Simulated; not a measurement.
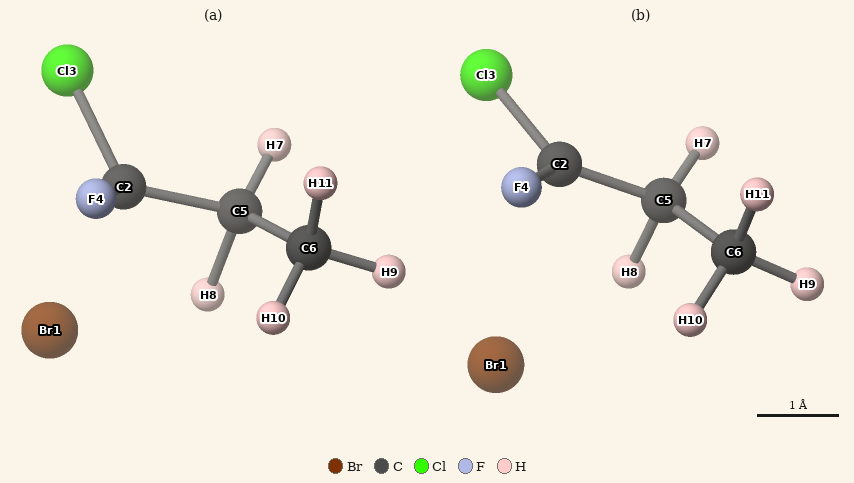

The structure of C3H5BrClF (coarse preliminary run) before (left) and after (right) a saddle-point search, at one scale.

The picture is a ball-and-stick view, seen from a free direction.

The reaction that was planned forms Br1–H8 and breaks Br1–C2, C5–H8 (atoms numbered from 1 in input order).

Computed with RKS PBE0-D4/def2-SVP.

Input file:
```yaml
crystal:
  periodic: [false, false, false]
  atoms:
    - {symbol: Br, position_ang: [0.382712, -2.494205, -0.958951]}
    - {symbol: C, position_ang: [-0.100805, -0.280657, -1.170138]}
    - {symbol: Cl, position_ang: [0.619184, 0.274862, -2.643856]}
    - {symbol: F, position_ang: [-1.408557, -0.210210, -1.231748]}
    - {symbol: C, position_ang: [0.542695, 0.158149, 0.123361]}
    - {symbol: C, position_ang: [-0.425954, 0.610521, 1.190507]}
    - {symbol: H, position_ang: [1.356992, 0.867002, -0.076910]}
    - {symbol: H, position_ang: [1.043196, -1.112275, 0.335295]}
    - {symbol: H, position_ang: [0.125019, 0.807432, 2.120795]}
    - {symbol: H, position_ang: [-1.183114, -0.158081, 1.403570]}
    - {symbol: H, position_ang: [-0.951268, 1.537361, 0.908074]}
basis:
  gaussian: {orbitals: def2-SVP}
hamiltonian: {xc: pbe0, dispersion: d4}
saddle:
  f_tol: 0.04
  max_steps: 70
  order_check: false
  mode_guess:
    - [0.5419, -0.2836, 0.7382]
    - [-0.2125, 0.9727, -0.0928]
    - [0.0000, 0.0000, 0.0000]
    - [0.0000, 0.0000, 0.0000]
    - [-0.3622, 0.9194, -0.1534]
    - [0.0000, 0.0000, 0.0000]
    - [0.0000, 0.0000, 0.0000]
    - [0.0328, -1.6085, -0.4921]
    - [0.0000, 0.0000, 0.0000]
    - [0.0000, 0.0000, 0.0000]
    - [0.0000, 0.0000, 0.0000]
```

**Summarise the run.**

The search converged after 16 steps with a largest force component of 0.015 eV/Å and a curvature of −14.47 eV/Å² along the mode that it followed. The atom that moves furthest after the best rigid fit is Br1 (0.49 Å). By element the largest moves are Br 0.49 Å, H 0.36 Å, C 0.32 Å, Cl 0.15 Å, F 0.14 Å. Among the contacts that change: Br1–C2 2.276 → 2.896 Å, Br1–Cl3 3.250 → 3.610 Å, C5–H8 1.382 → 1.196 Å, Br1–C5 2.869 → 3.035 Å. Among the angles between lasting bonds that change: C6–C5–H8 113.5° → 107.4°, Cl3–C2–C5 117.3° → 123.4°, H7–C5–H8 110.7° → 106.0°. The run took about 200 s of wall time on a shared GPU.

Hardware used: one NVIDIA H100 GPU, with 2 threads (processor not recorded). The GPU was shared, and the program was a development build.
